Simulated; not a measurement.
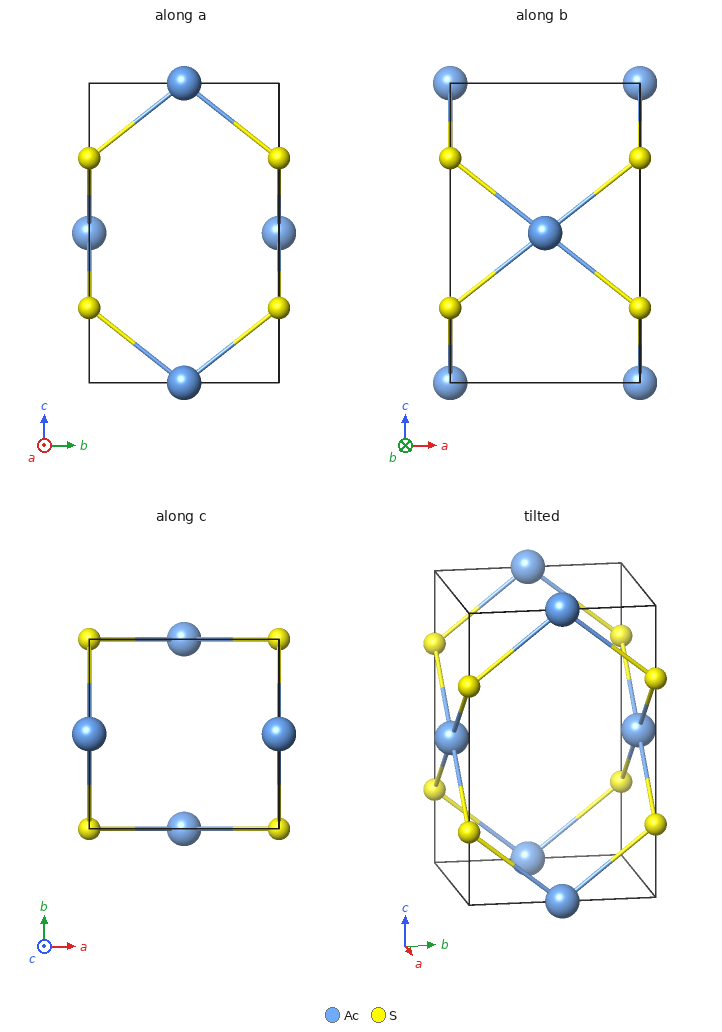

Ball-and-stick representation of a periodic structure, projected along the a axis, along the b axis, along the c axis and slightly off an axis. The parallelepiped is the conventional unit cell.

Lattice parameters: a = 4.7079 Å, b = 4.7079 Å, c = 7.4341 Å, α = 90.000°, β = 90.000°, γ = 90.000°.

Convert the drawing into a CIF in P1 with every atom of the cell.

Answer.
```cif
data_structure
_symmetry_space_group_name_H-M 'P 1'
_symmetry_Int_Tables_number 1
_cell_length_a 4.7079
_cell_length_b 4.7079
_cell_length_c 7.4341
_cell_angle_alpha 90.000
_cell_angle_beta 90.000
_cell_angle_gamma 90.000
_cell_volume 164.77
loop_
_atom_site_label
_atom_site_type_symbol
_atom_site_fract_x
_atom_site_fract_y
_atom_site_fract_z
_atom_site_occupancy
Ac1 Ac 0.0000 0.5000 0.0000 1
Ac2 Ac 0.5000 0.0000 0.5000 1
S1 S 0.0000 0.0000 0.2500 1
S2 S 0.0000 0.0000 0.7500 1
```

The structure comes from a structure type filled with these elements by a generator (whether the compound takes this form wasn't checked). It was relaxed with DFT PBEsol, scalar-relativistic, plane waves, PAW under a constraint or pressure on the cell, so some stress remains.

Cost: a run of the PBEsol fixed-volume relaxation behind this (4 atoms in its input) needed 12 s of wall time on 4 threads (processor not recorded). Launch command: `dft run input.yaml --threads 4 --pin off --max-ram 4096MiB --backend cpu --events-out ev --progress --plain --runs-dir out`. The program was a development build.
